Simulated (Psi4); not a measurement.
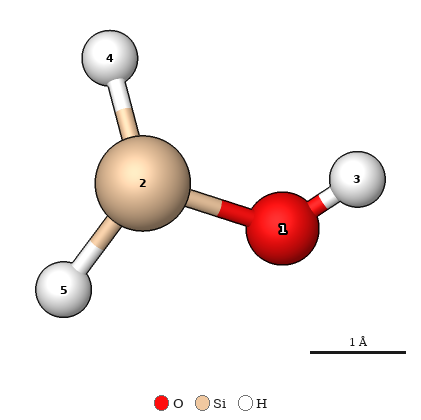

Fig. 1: The structure (ball-and-stick view, seen on its broad side; atoms are numbered from 1 in the order of the input). Bond lengths as drawn: H–O 0.95 Å, H–Si 1.45 to 1.46 Å and O–Si 1.64 Å.

**SiH3O: single-point calculation**

System: SiH3O, multiplicity 2, SMILES O[SiH2].
Method: CCSD(T)/pcseg-1, UHF (Psi4 1.11).

Some settings of this run were made unusual or wrong on purpose. The geometry comes from this level: GFN2-xTB.

Input (input.inp)
```
memory 1600 mb

molecule {
  0 2
  O      0.557310    -0.433760     0.798460
  Si     0.001930     0.341950    -0.533940
  H      0.725690    -1.370660     0.814800
  H     -1.244820    -0.253580    -1.000760
  H     -0.040110     1.716040    -0.078560
}

set basis pcseg-1
set reference uhf
set scf_type pk
set num_frozen_docc 11

e, wfn = energy("ccsd(t)", return_wfn=True)
```

Run on 1 thread of Intel Xeon (Granite Rapids), 64 GiB of memory available, shared host.

Run as:
```bash
psi4 -i input.inp -o input.out -n 1
```

The program's output
```
Psi4 1.11 release

   => Loading Basis Set <=

    Name: PCSEG-1
    Role: ORBITAL
    Keyword: BASIS

         ---------------------------------------------------------
                                   SCF
                              UHF Reference
                        1 Threads,   1525 MiB Core
         ---------------------------------------------------------

  ==> Geometry <==

    Molecular point group: c1
    Full point group: C1

    Geometry (in Angstrom), charge = 0, multiplicity = 2:

       Center              X                  Y                   Z               Mass
    ------------   -----------------  -----------------  -----------------  -----------------
         O            0.378472917195    -0.491665221588     0.850237298216    15.994914619570
         SI          -0.176907082805     0.284044778412    -0.482162701784    27.976926534650
         H            0.546852917195    -1.428565221588     0.866577298216     1.007825032230
         H           -1.423657082805    -0.311485221588    -0.948982701784     1.007825032230
         H           -0.218947082805     1.658134778412    -0.026782701784     1.007825032230

  Running in c1 symmetry.

  Rotational constants: A =      3.85162  B =      0.51456  C =      0.47429 [cm^-1]
  Rotational constants: A = 115468.65397  B =  15426.06074  C =  14218.99143 [MHz]
  Nuclear repulsion =   58.013667488630723

  Charge       = 0
  Multiplicity = 2
  Electrons    = 25
  Nalpha       = 13
  Nbeta        = 12

  ==> Algorithm <==

  SCF Algorithm Type is PK.
  DIIS enabled.
  MOM disabled.
  Fractional occupation disabled.
  Guess Type is SAD.
  Energy threshold   = 1.00e-08
  Density threshold  = 1.00e-08
  Integral threshold = 1.00e-12

  ==> Primary Basis <==

  Basis Set: PCSEG-1
    Blend: PCSEG-1
    Number of shells: 23
    Number of basis functions: 47
    Number of Cartesian functions: 49
    Spherical Harmonics?: true
    Max angular momentum: 2

  ==> Integral Setup <==

  Using in-core PK algorithm.
   Calculation information:
      Number of atoms:                   5
      Number of AO shells:              23
      Number of primitives:             50
      Number of atomic orbitals:        49
      Number of basis functions:        47

      Integral cutoff                 1.00e-12
      Number of threads:                 1

  Performing in-core PK
  Using 1273512 doubles for integral storage.
  We computed 37896 shell quartets total.
  Whereas there are 38226 unique shell quartets.

  ==> DiskJK: Disk-Based J/K Matrices <==

    J tasked:                  Yes
    K tasked:                  Yes
    wK tasked:                  No
    Memory [MiB]:             1144
    Schwarz Cutoff:          1E-12

  Minimum eigenvalue in the overlap matrix is 2.2513559684E-02.
  Reciprocal condition number of the overlap matrix is 5.5556753416E-03.
    Using symmetric orthogonalization.

  ==> Pre-Iterations <==

  SCF Guess: Superposition of Atomic Densities via on-the-fly atomic UHF (no occupation information).

   -------------------------
    Irrep   Nso     Nmo
   -------------------------
     A         47      47
   -------------------------
    Total      47      47
   -------------------------

  ==> Iterations <==

                        Total Energy        Delta E     RMS |[F,P]|

   @UHF iter SAD:  -364.79283959921383   -3.64793e+02   0.00000e+00
   @UHF iter   1:  -365.39553408652932   -6.02694e-01   9.31868e-03 DIIS/ADIIS
   @UHF iter   2:  -365.45126360253767   -5.57295e-02   6.18499e-03 DIIS/ADIIS
   @UHF iter   3:  -365.48230381926521   -3.10402e-02   7.58736e-04 DIIS/ADIIS
   @UHF iter   4:  -365.48358055530707   -1.27674e-03   1.54302e-04 DIIS/ADIIS
   @UHF iter   5:  -365.48368122461909   -1.00669e-04   5.80222e-05 DIIS
   @UHF iter   6:  -365.48370038745588   -1.91628e-05   1.79352e-05 DIIS
   @UHF iter   7:  -365.48370217721902   -1.78976e-06   5.09402e-06 DIIS
   @UHF iter   8:  -365.48370229604427   -1.18825e-07   1.79002e-06 DIIS
   @UHF iter   9:  -365.48370231128303   -1.52388e-08   6.95946e-07 DIIS
   @UHF iter  10:  -365.48370231402311   -2.74008e-09   1.82525e-07 DIIS
   @UHF iter  11:  -365.48370231419977   -1.76669e-10   5.20911e-08 DIIS
   @UHF iter  12:  -365.48370231421097   -1.11982e-11   2.02987e-08 DIIS
   @UHF iter  13:  -365.48370231421251   -1.53477e-12   5.82787e-09 DIIS
  Energy and wave function converged.

  ==> Post-Iterations <==

   @Spin Contamination Metric:   2.817483493E-03
   @S^2 Expected:                7.500000000E-01
   @S^2 Observed:                7.528174835E-01
   @S   Expected:                5.000000000E-01
   @S   Observed:                5.000000000E-01

    Orbital Energies [Eh]
    ---------------------

    Alpha Occupied:

       1A    -68.775217     2A    -20.541254     3A     -6.143188
       4A     -4.264392     5A     -4.256222     6A     -4.254685
       7A     -1.354119     8A     -0.772793     9A     -0.642922
      10A     -0.566142    11A     -0.552906    12A     -0.483144
      13A     -0.318781

    Alpha Virtual:

      14A      0.104602    15A      0.163685    16A      0.190964
      17A      0.200623    18A      0.283471    19A      0.309800
      20A      0.331812    21A      0.476654    22A      0.632678
      23A      0.660967    24A      0.714825    25A      0.789822
      26A      0.936041    27A      0.937683    28A      1.080680
      29A      1.160820    30A      1.207851    31A      1.286696
      32A      1.387445    33A      1.744458    34A      1.962364
      35A      2.108908    36A      2.161269    37A      2.214534
      38A      2.272204    39A      2.311531    40A      2.631374
      41A      2.691001    42A      2.765675    43A      2.906200
      44A      2.911089    45A      3.078970    46A      3.295662
      47A      3.894338

    Beta Occupied:

       1A    -68.769255     2A    -20.536758     3A     -6.134663
       4A     -4.252813     5A     -4.251141     6A     -4.242429
       7A     -1.342535     8A     -0.755561     9A     -0.615702
      10A     -0.548093    11A     -0.522849    12A     -0.469983

    Beta Virtual:

      13A      0.059195    14A      0.121290    15A      0.181015
      16A      0.203071    17A      0.218692    18A      0.301457
      19A      0.328467    20A      0.384839    21A      0.498558
      22A      0.644345    23A      0.680661    24A      0.754694
      25A      0.829695    26A      0.943748    27A      0.990942
      28A      1.088645    29A      1.172289    30A      1.219148
      31A      1.297457    32A      1.394325    33A      1.748201
      34A      1.965467    35A      2.114336    36A      2.168806
      37A      2.223981    38A      2.277408    39A      2.317828
      40A      2.640477    41A      2.697551    42A      2.770118
      43A      2.911294    44A      2.916868    45A      3.083191
      46A      3.300217    47A      3.896338

    Final Occupation by Irrep:
              A
    DOCC [    12 ]
    SOCC [     1 ]
    NA   [    13 ]
    NB   [    12 ]

  @UHF Final Energy:  -365.48370231421251

   => Energetics <=

    Nuclear Repulsion Energy =             58.0136674886307233
    One-Electron Energy =                -621.6271918657848801
    Two-Electron Energy =                 198.1298220629416278
    Total Energy =                       -365.4837023142125076

  UHF NO Occupations:
  HONO-2 :   11  A 1.9998138
  HONO-1 :   12  A 1.9988781
  HONO-0 :   13  A 1.0000000
  LUNO+0 :   14  A 0.0011219
  LUNO+1 :   15  A 0.0001862
  LUNO+2 :   16  A 0.0000532
  LUNO+3 :   17  A 0.0000279

Computation Completed

Properties will be evaluated at   0.000000,   0.000000,   0.000000 [a0]

Properties computed using the SCF density matrix

 Multipole Moments:

 ------------------------------------------------------------------------------------
     Multipole            Electronic (a.u.)      Nuclear  (a.u.)        Total (a.u.)
 ------------------------------------------------------------------------------------

 L = 1.  Multiply by 2.5417464519 to convert [e a0] to [Debye]
 Dipole X            :          0.9959505           -1.0292716           -0.0333210
 Dipole Y            :         -0.3922657           -0.0729633           -0.4652291
 Dipole Z            :         -0.2925298           -0.1087869           -0.4013167
 Magnitude           :                                                    0.6153076

 ------------------------------------------------------------------------------------

	total time  =          1 seconds =       0.02 minutes
 MINTS: Wrapper to libmints.

   Calculation information:
      Number of threads:                 1
      Number of atoms:                   5
      Number of AO shells:              23
      Number of SO shells:              23
      Number of primitives:             50
      Number of atomic orbitals:        49
      Number of basis functions:        47

      Number of irreps:                  1
      Integral cutoff                 1.00e-12
      Number of functions per irrep: [  47 ]

 OEINTS: Overlap, kinetic, potential, dipole, and quadrupole integrals
         stored in file 35.

      Computing two-electron integrals...done
      Computed 615861 non-zero two-electron integrals.
        Stored in file 33.

	Wfn Parameters:
	--------------------
	Wavefunction         = CCSD_T
	Number of irreps     = 1
	Number of MOs        = 47
	Number of active MOs = 36
	AO-Basis             = NONE
	Semicanonical        = false
	Reference            = UHF
	Print Level          = 1

	IRREP	# MOs	# FZDC	# DOCC	# SOCC	# VIRT	# FZVR
	-----	-----	------	------	------	------	------
	 A	   47	    11	    1	    1	    34	    0
	Transforming integrals...
	IWL integrals will be deleted.
	(OO|OO)...
	Presorting SO-basis two-electron integrals.
	Sorting File: SO Ints (nn|nn) nbuckets = 1
	Constructing frozen core operators
	Starting AA/AB first half-transformation.
	Sorting AA/AB half-transformed integrals.
	Starting BB first half-transformation.
	Sorting BB half-transformed integrals.
	First half integral transformation complete.
	Starting AA second half-transformation.
	Starting AB second half-transformation.
	Starting BB second half-transformation.
	Two-electron integral transformation complete.
	(OO|OV)...
	Starting AA second half-transformation.
	Starting AB second half-transformation.
	Starting BB second half-transformation.
	Two-electron integral transformation complete.
	(OO|VV)...
	Starting AA second half-transformation.
	Starting AB second half-transformation.
	Starting BB second half-transformation.
	Two-electron integral transformation complete.
	(OV|OO)...
	Starting AA/AB first half-transformation.
	Sorting AA/AB half-transformed integrals.
	Starting BB first half-transformation.
	Sorting BB half-transformed integrals.
	First half integral transformation complete.
	Starting AA second half-transformation.
	Starting AB second half-transformation.
	Starting BB second half-transformation.
	Two-electron integral transformation complete.
	(OV|OV)...
	Starting AA second half-transformation.
	Starting AB second half-transformation.
	Starting BB second half-transformation.
	Two-electron integral transformation complete.
	(OV|VV)...
	Starting AA second half-transformation.
	Starting AB second half-transformation.
	Starting BB second half-transformation.
	Two-electron integral transformation complete.
	(VV|OO)...
	Starting AA/AB first half-transformation.
	Sorting AA/AB half-transformed integrals.
	Starting BB first half-transformation.
	Sorting BB half-transformed integrals.
	First half integral transformation complete.
	Starting AA second half-transformation.
	Starting AB second half-transformation.
	Starting BB second half-transformation.
	Two-electron integral transformation complete.
	(VV|OV)...
	Starting AA second half-transformation.
	Starting AB second half-transformation.
	Starting BB second half-transformation.
	Two-electron integral transformation complete.
	(VV|VV)...
	Starting AA second half-transformation.
	Starting AB second half-transformation.
	Starting BB second half-transformation.
	Two-electron integral transformation complete.
	Frozen core energy     =   -421.27823973157388

	Size of irrep 0 of <AB|CD> integrals:      0.315 (MW) /      2.518 (MB)
	Total:                                     0.315 (MW) /      2.518 (MB)

	Size of irrep 0 of <ab|cd> integrals:      0.354 (MW) /      2.832 (MB)
	Total:                                     0.354 (MW) /      2.832 (MB)

	Size of irrep 0 of <Ab|Cd> integrals:      1.416 (MW) /     11.329 (MB)
	Total:                                     1.416 (MW) /     11.329 (MB)

	Size of irrep 0 of <IA|BC> integrals:      0.079 (MW) /      0.629 (MB)
	Total:                                     0.079 (MW) /      0.629 (MB)

	Size of irrep 0 of <ia|bc> integrals:      0.043 (MW) /      0.343 (MB)
	Total:                                     0.043 (MW) /      0.343 (MB)

	Size of irrep 0 of <Ia|Bc> integrals:      0.083 (MW) /      0.666 (MB)
	Total:                                     0.083 (MW) /      0.666 (MB)

	Size of irrep 0 of <iA|bC> integrals:      0.040 (MW) /      0.324 (MB)
	Total:                                     0.040 (MW) /      0.324 (MB)

	Size of irrep 0 of tIjAb amplitudes:       0.002 (MW) /      0.019 (MB)
	Total:                                     0.002 (MW) /      0.019 (MB)

	Nuclear Rep. energy          =     58.01366748863072
	SCF energy                   =   -365.48370231421251
	One-electron energy          =     -3.16635191949207
	Two-electron (AA) energy     =      0.27311707168098
	Two-electron (BB) energy     =      0.00000000000000
	Two-electron (AB) energy     =      0.67410477654127
	Two-electron energy          =      0.94722184822225
	Reference energy             =   -365.48370231421296

	total time  =          0 seconds =       0.00 minutes
            **************************
            *                        *
            *        CCENERGY        *
            *                        *
            **************************

    Nuclear Rep. energy (wfn)     =   58.013667488630723
    SCF energy          (wfn)     = -365.483702314212508
    Reference energy    (file100) = -365.483702314212962

    Input parameters:
    -----------------
    Wave function   =     CCSD_T
    Reference wfn   =     UHF
    Brueckner       =     No
    Memory (Mbytes) =     1600.0
    Maxiter         =     50
    R_Convergence   =     1.0e-07
    E_Convergence   =     1.0e-06
    Restart         =     Yes
    DIIS            =     Yes
    AO Basis        =     NONE
    ABCD            =     NEW
    Cache Level     =     2
    Cache Type      =     LRU
    Print Level     =     1
    Num. of threads =     1
    # Amps to Print =     10
    Print MP2 Amps? =     No
    Analyze T2 Amps =     No
    Print Pair Ener =     No
    Local CC        =     No
    SCS-MP2         =     False
    SCSN-MP2        =     False
    SCS-CCSD        =     False

MP2 correlation energy -0.0149001195535042
                Solving CC Amplitude Equations
                ------------------------------
  Iter             Energy              RMS        T1Diag      D1Diag    New D1Diag    D2Diag
  ----     ---------------------    ---------   ----------  ----------  ----------   --------
     0        -0.014900119553504    0.000e+00    0.000000    0.000000    0.000000    0.000000
     1        -0.016675761619911    1.723e-02    0.003784    0.000000    0.000000    0.000000
     2        -0.017372614704346    5.706e-03    0.005470    0.000000    0.000000    0.000000
     3        -0.017385800161584    1.000e-03    0.005712    0.000000    0.000000    0.000000
     4        -0.017387521669071    2.236e-04    0.005750    0.000000    0.000000    0.000000
     5        -0.017387366700503    7.978e-05    0.005762    0.000000    0.000000    0.000000
     6        -0.017387366542212    2.465e-05    0.005766    0.000000    0.000000    0.000000
     7        -0.017387395355366    4.767e-06    0.005767    0.000000    0.000000    0.000000
     8        -0.017387389709698    1.197e-06    0.005767    0.000000    0.000000    0.000000
     9        -0.017387390799748    3.855e-07    0.005767    0.000000    0.000000    0.000000
    10        -0.017387390348909    1.160e-07    0.005767    0.000000    0.000000    0.000000
    11        -0.017387390185329    3.251e-08    0.005767    0.000000    0.000000    0.000000

    Iterations converged.

    Largest TIA Amplitudes:
              1  13         0.0037083871
              0   5        -0.0033661516
              0  16        -0.0027003003
              1   6        -0.0022350634
              0  17        -0.0020231038
              0   8        -0.0018653273
              1  14        -0.0017947105
              0   6         0.0013880375
              0   1         0.0012237783
              1   0         0.0011267617

    Largest Tia Amplitudes:
              0  17        -0.0039736643
              0   9        -0.0024927584
              0  18        -0.0023671331
              0   0        -0.0017909410
              0   6         0.0015726661
              0   7         0.0012693668
              0  16         0.0011448931
              0   3        -0.0010284935
              0   2        -0.0009843934
              0  11         0.0008852874

    Largest TIJAB Amplitudes:
      1   0   5   2        -0.0116909150
      1   0   2   1        -0.0112124523
      1   0  10   2        -0.0104026675
      1   0  10   9        -0.0098710147
      1   0   5   4        -0.0085481264
      1   0   6   1        -0.0074724772
      1   0  11   8         0.0071895827
      1   0  11   0        -0.0071110017
      1   0   6   5        -0.0069163925
      1   0   9   5         0.0065406990

    Largest TIjAb Amplitudes:
      0   0   5   6         0.0193444324
      0   0   9  10        -0.0190215588
      0   0   2   4        -0.0169834581
      0   0   2  10        -0.0149888256
      0   0   8   9        -0.0147492387
      1   0   4   6        -0.0142145415
      0   0   2   3        -0.0138540625
      1   0   6   6         0.0118838587
      0   0   1   2        -0.0115420255
      0   0  16  17        -0.0115133560

    SCF energy       (wfn)                    = -365.483702314212508
    Reference energy (file100)                = -365.483702314212962

    Opposite-spin MP2 correlation energy      =   -0.013259538332615
    Same-spin MP2 correlation energy          =   -0.001640581220890
    Singles MP2 correlation energy            =   -0.000000000000000
    MP2 correlation energy                    =   -0.014900119553504
      * MP2 total energy                      = -365.498602433766450

    Opposite-spin CCSD correlation energy     =   -0.015280167233502
    Same-spin CCSD correlation energy         =   -0.002107222951827
    Singles CCSD correlation energy           =    0.000000000000000
    CCSD correlation energy                   =   -0.017387390185329
      * CCSD total energy                     = -365.501089704398282

            **************************
            *                        *
            *        CCTRIPLES       *
            *                        *
            **************************

    Wave function   =    CCSD_T
    Reference wfn   =      UHF

    Nuclear Rep. energy (wfn)                =   58.013667488630723
    SCF energy          (wfn)                = -365.483702314212508
    Reference energy    (file100)            = -365.483702314212962
    CCSD energy         (file100)            =   -0.017387390185329
    Total CCSD energy   (file100)            = -365.501089704398282

    Number of ijk index combinations:
    Spin Case AAA:                                   0
    Spin Case BBB:                                   0
    Spin Case AAB:                                   1
    Spin Case ABB:                                   0
    AAA (T) energy                             =    0.000000000000000
    BBB (T) energy                             =    0.000000000000000
    AAB (T) energy                             =   -0.000093099643155
    ABB (T) energy                             =    0.000000000000000
    (T) energy                                   =   -0.000093099643155
      * CCSD(T) total energy                     = -365.501182804041434

    Psi4 run time: 0:00:02.15
```

Outcome

- outcome: converged
- total energy: −365.501183 hartree
- SCF energy: −365.483702 hartree
- MP2 energy: −365.498602 hartree
- CCSD energy: −365.501090 hartree
- correlation energy: −0.017480 hartree
- (T) correction: −0.000093 hartree
- basis functions: 47
- T1 diagnostic: 0.006
- ⟨S²⟩: 0.753
- wall time: 3.3 s
- peak memory: 0.21 GiB

What went wrong

Some settings of this run were drawn to be unusual or wrong (num_frozen_docc set to 11). It converged; results that depend on the unusual settings are not reference values.
